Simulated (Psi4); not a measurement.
# C2H2O (ethynol) at PBE/cc-pVTZ

What is the vertical singlet–triplet gap of C2H2O (ethynol) at PBE/cc-pVTZ? 

The results are computed with Psi4 1.11.

1 further run of the same task is left out (set aside as unsound or not needed).

### Step 1. The structure to begin with

The species is C2H2O (5 atoms), meant as a singlet with charge 0. As SMILES, `C#CO`. The shape is that of a PBE0-D4/def2-TZVP optimisation.

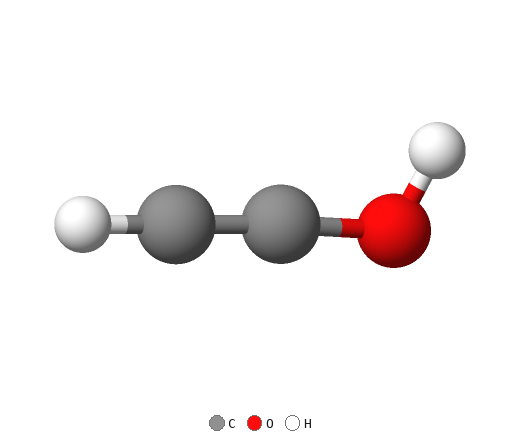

Viewed from a chosen angle; carbon grey, oxygen red, hydrogen white.

### Step 2. Energy and forces at PBE/cc-pVTZ

run.py

```python
import psi4

psi4.set_memory('1600 MB')
psi4.set_num_threads(1)
psi4.set_output_file('c2h2o.out', False)

mol = psi4.geometry("""
C     -1.94256287     0.07303791    -0.80137616
C      0.01855711    -0.10015548     0.31533860
O      2.07448465    -0.33281857     1.64389165
H     -3.67625431     0.23030092    -1.80136253
H      3.52577541     0.12965411     0.64354623
units au
symmetry c1
""")

psi4.set_options({
    'puream': True,
    'e_convergence': 1e-09,
    'd_convergence': 1e-08,
    'scf_type': 'pk',
    'dft_radial_points': 99,
    'dft_spherical_points': 590,
})

energy_value, wavefunction = psi4.gradient("pbe/cc-pVTZ", molecule=mol, return_wfn=True)
psi4.oeprop(wavefunction, "QUADRUPOLE", "MULLIKEN_CHARGES", "MAYER_INDICES")
print('gradient / Eh bohr^-1')
print(energy_value.np.round(6))
print(f'energy = {wavefunction.energy():.10f} Eh')
for k, v in sorted(psi4.core.scalar_variables().items()):
    print(f'{k:45s} {v:18.10f}')
```

Command:

```console
$ python run.py
```

c2h2o.out:

```text
[...]
  Running in c1 symmetry.
[...]
  Nuclear repulsion =   58.459965977155228
[...]
  Multiplicity = 1
[...]
  Nalpha       = 11
  Nbeta        = 11
[...]
    Number of basis functions: 118
[...]
   @RKS iter   1:  -152.08840001826502   -9.76429e-02   7.22491e-03 ADIIS/DIIS
[...]
   @RKS iter  11:  -152.42263862281555   -1.73372e-11   6.33488e-09 DIIS
[...]
    Orbital Energies [Eh]
    ---------------------
    Doubly Occupied:
       1A    -18.829093     2A     -9.935455     3A     -9.870382
       4A     -1.022105     5A     -0.674091     6A     -0.574415
       7A     -0.460407     8A     -0.417509     9A     -0.377940
      10A     -0.239376    11A     -0.217241
[...]
  @RKS Final Energy:  -152.42263862281555
   => Energetics <=
    Nuclear Repulsion Energy =             58.4599659771552282
    One-Electron Energy =                -322.2719882143900918
    Two-Electron Energy =                 131.3323097404722262
    DFT Exchange-Correlation Energy =     -19.9429261260528925
    Empirical Dispersion Energy =           0.0000000000000000
    VV10 Nonlocal Energy =                  0.0000000000000000
    Total Energy =                       -152.4226386228155548
[...]
  -Total Gradient:
     Atom            X                  Y                   Z
    ------   -----------------  -----------------  -----------------
       1        0.017028634793    -0.001371718557     0.009286057416
       2       -0.010409755882     0.000398652570    -0.004312820550
       3       -0.002432193850     0.003557759362    -0.011725766127
       4        0.003310482505    -0.000270223445     0.001815875884
       5       -0.007498218336    -0.002314573487     0.004936663368
[...]
 Multipole Moments:
 ------------------------------------------------------------------------------------
     Multipole            Electronic (a.u.)      Nuclear  (a.u.)        Total (a.u.)
 ------------------------------------------------------------------------------------
 L = 1.  Multiply by 2.5417464519 to convert [e a0] to [Debye]
 Dipole X            :          0.9090999           -0.3047683            0.6043316
 Dipole Y            :         -0.1492392            0.3028848            0.1536456
 Dipole Z            :          0.7309066           -1.0270514           -0.2961448
 Magnitude           :                                                    0.6903082
 L = 2.  Multiply by 1.3450342976 to convert [e a0^2] to [Debye ang]
 Quadrupole XX       :        -90.3301048           81.9294505           -8.4006543
 Quadrupole XY       :          6.6168468           -6.2303193            0.3865274
[...]
  Mulliken Charges: (a.u.)
   Center  Symbol    Alpha    Beta     Spin     Total
       1     C     3.14476  3.14476  0.00000 -0.28953
       2     C     2.95905  2.95905  0.00000  0.08190
       3     O     4.08048  4.08048  0.00000 -0.16096
       4     H     0.42896  0.42896  0.00000  0.14208
       5     H     0.38675  0.38675  0.00000  0.22651
   Total alpha = 11.00000, Total beta = 11.00000, Total charge = -0.00000
  Mayer Bond Indices:
[...]
```

On the terminal:

```text
gradient / Eh bohr^-1
[[ 0.017029 -0.001372  0.009286]
 [-0.01041   0.000399 -0.004313]
 [-0.002432  0.003558 -0.011726]
 [ 0.00331  -0.00027   0.001816]
 [-0.007498 -0.002315  0.004937]]
energy = -152.4226386228 Eh
CURRENT ENERGY                                   -152.4226386228
CURRENT REFERENCE ENERGY                         -152.4226386228
DD SOLVATION ENERGY                                 0.0000000000
DFT FUNCTIONAL TOTAL ENERGY                      -152.4226386228
DFT TOTAL ENERGY                                 -152.4226386228
DFT VV10 ENERGY                                     0.0000000000
DFT XC ENERGY                                     -19.9429261261
GRID ELECTRONS ALPHA                               11.0000000104
GRID ELECTRONS BETA                                11.0000000104
GRID ELECTRONS TOTAL                               22.0000000208
NUCLEAR REPULSION ENERGY                           58.4599659772
ONE-ELECTRON ENERGY                              -322.2719882144
PCM POLARIZATION ENERGY                             0.0000000000
PE ENERGY                                           0.0000000000
SCF ITERATION ENERGY                             -152.4226386228
SCF ITERATIONS                                     11.0000000000
SCF TOTAL ENERGY                                 -152.4226386228
TWO-ELECTRON ENERGY                               131.3323097405
XC GRID RADIAL POINTS                              99.0000000000
XC GRID SPHERICAL POINTS                          590.0000000000
XC GRID TOTAL POINTS                           279580.0000000000
```

It took 41 s on 1 thread of Intel Xeon at 2.70GHz, shared host; peak memory 0.71 GiB.

### Step 3. The triplet: a single-point energy at UPBE/cc-pVTZ

c2h2o.xyz

```xyz
5
C2H2O
C     -1.027960     0.038650    -0.424070
C      0.009820    -0.053000     0.166870
O      1.097770    -0.176120     0.869910
H     -1.945390     0.121870    -0.953240
H      1.865760     0.068610     0.340550
```

run_ase.py

```python
import numpy as np
from ase.calculators.psi4 import Psi4
from ase.io import read

mol = read('c2h2o.xyz')
calc = Psi4(atoms=mol, method='pbe', basis='cc-pVTZ', memory='1600MB', num_threads=1, charge=0, multiplicity=3, label='psi4-calc', reference='uks')
calc.psi4.set_options({'puream': True, 'e_convergence': 1e-09, 'd_convergence': 1e-08, 'scf_type': 'pk', 'dft_radial_points': 99, 'dft_spherical_points': 590, 'maxiter': 100})
mol.calc = calc

print(f'energy: {mol.get_potential_energy():.6f} eV')
```

Command:

```console
$ python run_ase.py
```

psi4-calc.dat:

```text
[...]
  Running in c1 symmetry.
[...]
  Nuclear repulsion =   58.459965976497507
[...]
  Multiplicity = 3
[...]
  Nalpha       = 12
  Nbeta        = 10
[...]
    Number of basis functions: 118
[...]
   @UKS iter   1:  -151.81191897244045    1.78838e-01   7.26524e-03 ADIIS/DIIS
[...]
   @UKS iter  19:  -152.21205045726214   -7.87281e-12   4.61068e-09 DIIS
[...]
   @S^2 Observed:                2.004077827E+00
[...]
    Orbital Energies [Eh]
    ---------------------
    Alpha Occupied:
       1A    -18.882383     2A     -9.993548     3A     -9.955503
       4A     -1.060269     5A     -0.761990     6A     -0.605723
       7A     -0.522400     8A     -0.457236     9A     -0.441170
      10A     -0.310464    11A     -0.303996    12A     -0.040888
    Alpha Virtual:
      13A     -0.029636    14A     -0.025418    15A      0.023123
      16A      0.089114    17A      0.137154    18A      0.218686
      19A      0.229613    20A      0.267295    21A      0.300504
      22A      0.307311    23A      0.361113    24A      0.368510
      25A      0.454395    26A      0.468112    27A      0.474336
[...]
  @UKS Final Energy:  -152.21205045726214
   => Energetics <=
    Nuclear Repulsion Energy =             58.4599659764975073
    One-Electron Energy =                -320.9868441349711929
    Two-Electron Energy =                 130.2056765968760033
    DFT Exchange-Correlation Energy =     -19.8908488956644689
    Empirical Dispersion Energy =           0.0000000000000000
    VV10 Nonlocal Energy =                  0.0000000000000000
    Total Energy =                       -152.2120504572621371
[...]
 Multipole Moments:
 ------------------------------------------------------------------------------------
     Multipole            Electronic (a.u.)      Nuclear  (a.u.)        Total (a.u.)
 ------------------------------------------------------------------------------------
 L = 1.  Multiply by 2.5417464519 to convert [e a0] to [Debye]
 Dipole X            :         -0.6724685           -0.3047683           -0.9772368
 Dipole Y            :         -0.2748020            0.3028848            0.0280828
 Dipole Z            :          0.6507440           -1.0270514           -0.3763075
 Magnitude           :                                                    1.0475628
[...]
```

On the terminal:

```text
energy: -4141.900863 eV
```

It took 48 s on 1 thread of Intel Xeon at 2.70GHz, shared host; peak memory 0.74 GiB.

### Step 4. Results

Level: PBE/cc-pVTZ.

| quantity | value |
| --- | --- |
| singlet: total energy | -152.42264 Eh |
| singlet: dipole moment | 1.75 D |
| singlet: HOMO energy | -5.91 eV |
| singlet: LUMO energy | -0.42 eV |
| singlet: HOMO–LUMO gap | 5.49 eV |
| singlet: largest force on an atom | 1.000 eV/Å |
| triplet: total energy | -152.21205 Eh |
| triplet: dipole moment | 2.66 D |
| triplet: HOMO energy (highest over α and β) | -1.11 eV |
| triplet: ⟨S²⟩ | 2.004 |
| vertical energy of the triplet above the singlet | 5.730 eV |

**Reading.** At this shape the triplet lies 5.73 eV (553 kJ/mol) above the singlet. The largest force (singlet) is 1.00 eV/Å: the shape isn't a stationary point for this species at this level. Mulliken charges (singlet) run from -0.29 on C1 to +0.23 on H5; they depend strongly on the basis.
